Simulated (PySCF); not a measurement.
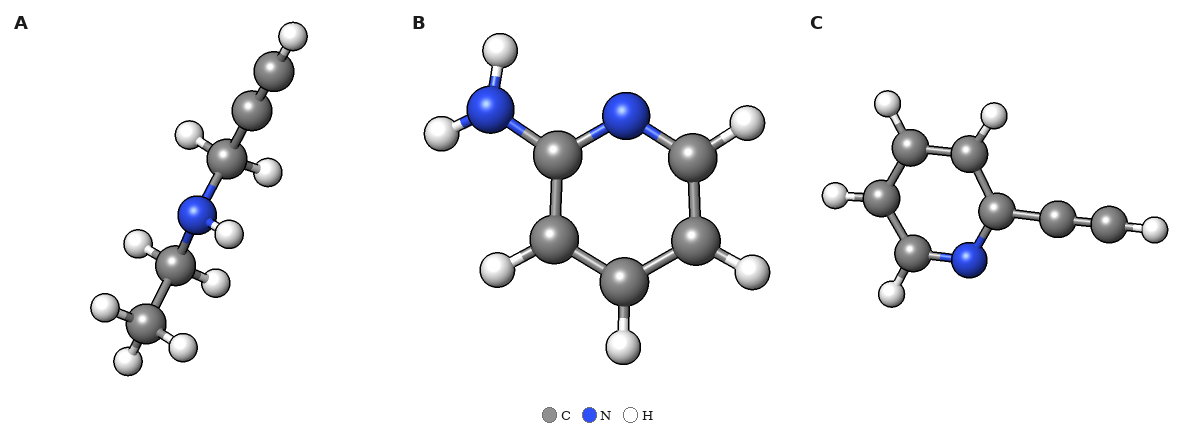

Figure drawn from computed geometries.

Which panel belongs to which SMILES?
(1) Nc1ccccn1
(2) C#CCNCC
(3) C#Cc1ccccn1

Answer. A is (2), B is (1), C is (3).

Timing: 3 timed runs behind this (inputs of 13 to 15 atoms) needed 22 to 31 s of wall time each, on one thread (processor not recorded).
